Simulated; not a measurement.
## Electronic structure of C₂H₆CaSn in real space

Input file:

```
crystal:
  periodic: [false, false, false]
  atoms:
    - {symbol: C, position_ang: [-1.176610, -0.630698, 0.588814]}
    - {symbol: C, position_ang: [-0.530371, -0.144810, -0.707224]}
    - {symbol: Ca, position_ang: [1.216993, -0.100918, 1.508477]}
    - {symbol: Sn, position_ang: [1.733438, 0.284348, -1.282251]}
    - {symbol: H, position_ang: [-0.712840, -1.564724, 0.984858]}
    - {symbol: H, position_ang: [-2.246822, -0.884659, 0.486318]}
    - {symbol: H, position_ang: [-1.048745, 0.766344, -1.049246]}
    - {symbol: H, position_ang: [-0.705596, -0.925164, -1.466322]}
    - {symbol: H, position_ang: [2.005813, -1.304265, -0.290072]}
    - {symbol: H, position_ang: [-1.171659, 0.126757, 1.413402]}
basis:
  gaussian: {orbitals: def2-TZVPD}
hamiltonian: {xc: pbe0}
output: {forces: true, orbitals: {seedname: orbitals}}
```

Launched as:

```sh
dft run input.yaml --threads 2 --pin off --max-ram 4350MiB --events-out events.jsonl --progress --plain --runs-dir runs
```

Geometry: r2SCAN-D4/def2-SVP; core potentials replace the inner electrons of Sn.

Computed with isolated molecule in a Gaussian basis; Kohn-Sham density functional theory, functional PBE0.

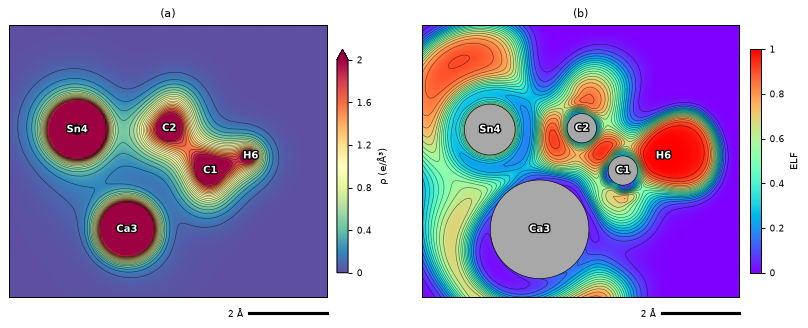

Figure 1. (a) electron density; (b) ELF on the plane of atoms C1, Ca3 and Sn4. Grey discs cover the atomic cores in the ELF map.

> Read the bonding off the picture.

Atoms in the plane: C, Ca, Sn and H. C–C (1.53 Å): ρ at the midpoint is about 1.6 e/Å³; the ELF peaks at about 0.95 between the atoms (a shared electron pair). C–Sn (2.37 Å): the density is about 0.45 e/Å³ at the midpoint; the ELF peaks at about 0.90 in the valence shell of C, 0.8 Å from its nucleus, and drops to about 0.15 between the two atoms. C–Ca (2.62 Å): ρ at the midpoint is about 0.15 e/Å³; the ELF peaks at about 0.60 in the valence shell of C, 0.7 Å from its nucleus, and is about 0.05 at the midpoint. Ca–Sn (2.86 Å): the density is about 0.21 e/Å³ at the midpoint; the ELF is about 0.25 at the midpoint. C–H (1.10 Å): the density is about 2 e/Å³ at the midpoint; the ELF climbs to about 1 towards the hydrogen, as it does in any bond to H: an ordinary covalent bond to hydrogen.

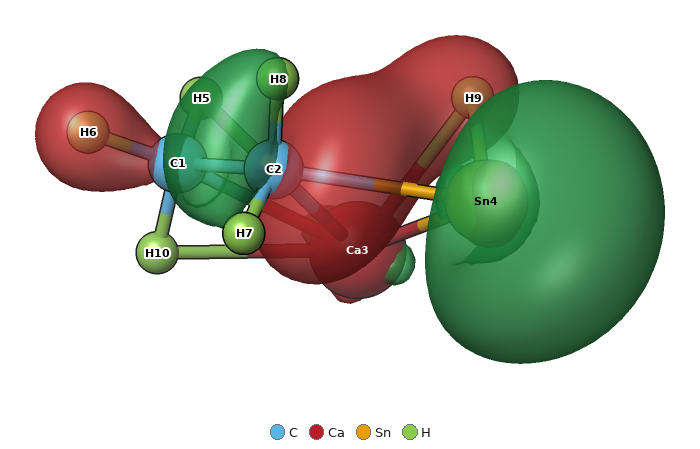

Figure 2. The HOMO−1 at ±0.1 Å⁻³ᐟ² (green and red are the two phases), seen from one side.

> What is the character of this orbital?

By Hirshfeld shares it lies mainly on Sn4 (about 55 %), C2 (about 25 %) and Ca3 (about 5 %). Its energy is −6.15 eV.

Run time: the run behind this (10 atoms in its input) needed 11 s of wall time on 2 threads of Arm Neoverse V1. The host was shared, and the program was a development build.
